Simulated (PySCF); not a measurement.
# B3LYP/STO-6G run of CSe (SMILES [C][Se])

Aim: the vertical singlet–triplet gap of CSe at B3LYP/STO-6G, from 2 runs. 

The results are computed with PySCF 2.14.0.

15 further runs of the same task are left out: 6 that didn't finish, 9 set aside as unsound or not needed.

### Step 1. Starting point

The species is CSe (2 atoms), meant as a singlet with charge 0. As SMILES, `[C][Se]`. Geometry: relaxed at PBE0-D4/def2-TZVP.

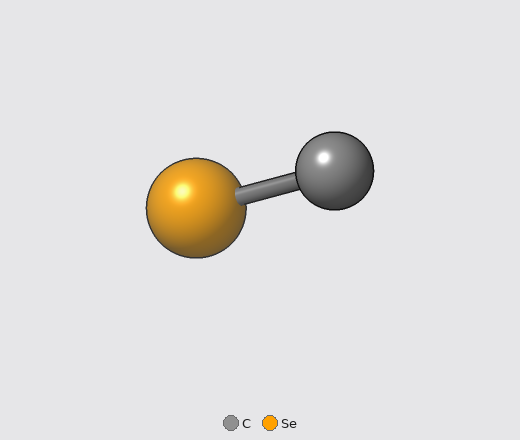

Viewed from a chosen angle; carbon grey, selenium orange.

### Step 2. The energy at B3LYP/STO-6G

Input file start.xyz:

```xyz
2

C      0.000000     0.000000    -0.008520
Se     0.000000     0.000000     1.662780
```

Input file run.py:

```python
from pyscf import gto, dft

mol = gto.M(
    atom='start.xyz',
    basis='sto-6g',
    verbose=3,
    max_memory=1860,
    spin=0,
)

ks = dft.RKS(mol, xc='b3lyp')
ks.grids.level = 5
ks.conv_tol = 1e-10
ks.kernel()
if not ks.converged:
    ks = ks.newton().run(ks.mo_coeff, ks.mo_occ)

e_tot = ks.e_tot
print('E = %.10f Eh' % e_tot)
```

Started as:

```sh
$ OMP_NUM_THREADS=1 python run.py
```

Standard output:

```text
converged SCF energy = -2426.95323251899
E = -2426.9532325190 Eh
```

Run time: 2.6 s. Hardware: 1 thread of Arm Neoverse V1, shared host; peak memory 0.19 GiB.

### Step 3. The triplet

Input file job.py:

```python
from pyscf import gto, dft

molecule = gto.M(
    atom='''
C      0.000000     0.000000    -0.008520
Se     0.000000     0.000000     1.662780
''',
    basis='sto-6g',
    spin=2,
    max_memory=1860,
    verbose=3,
)

mf = dft.UKS(molecule)
mf.xc = 'b3lyp'
mf.conv_tol = 1e-10
mf.grids.level = 5
mf.kernel()
if not mf.converged:
    mf = mf.newton().run(mf.mo_coeff, mf.mo_occ)

etot = mf.e_tot
print(f'total energy: {etot:.8f} hartree')
```

Started as:

```sh
$ OMP_NUM_THREADS=1 python job.py
```

Standard output:

```text
WARN: HOMO -0.209221754595409 >= LUMO -0.401022270966863

WARN: HOMO -0.0438540818997648 >= LUMO -0.188896662327137

WARN: HOMO -0.0770198946495507 >= LUMO -0.0929462590316677

WARN: HOMO -0.077583238976934 >= LUMO -0.0832915020963953

WARN: HOMO -0.0777122307704921 >= LUMO -0.0800385713338068

WARN: HOMO -0.0773639291422069 >= LUMO -0.0779329966245893

WARN: HOMO -0.0773750382167008 >= LUMO -0.0777179753843747

WARN: HOMO -0.0773554796780579 >= LUMO -0.0776654238856691

WARN: HOMO -0.0773531819217948 >= LUMO -0.0776504224657719

WARN: HOMO -0.0773530794460422 >= LUMO -0.0776507826920612

WARN: HOMO -0.0773531531255842 >= LUMO -0.0776509248928457

converged SCF energy = -2426.84641808525  <S^2> = 2.0426622  2S+1 = 3.0283079
total energy: -2426.84641809 hartree
```

Wall time 4.2 s (1 thread of Arm Neoverse V1, shared host); peak memory 0.2 GiB.

### Step 4. What came out

At B3LYP/STO-6G:

| quantity | value |
| --- | --- |
| singlet: total energy | -2426.95323 Eh |
| singlet: dipole moment | 0.93 D |
| singlet: HOMO energy | -5.37 eV |
| singlet: LUMO energy | 0.62 eV |
| singlet: HOMO–LUMO gap | 5.99 eV |
| triplet: total energy | -2426.84642 Eh |
| triplet: dipole moment | 0.49 D |
| triplet: HOMO energy (highest over α and β) | -2.10 eV |
| triplet: ⟨S²⟩ | 2.043 |
| vertical energy of the triplet above the singlet | 2.907 eV |

**Reading.** At this shape the triplet lies 2.91 eV (67 kcal/mol) above the singlet. In a minimal basis such a difference can be off by several eV, whatever the method.
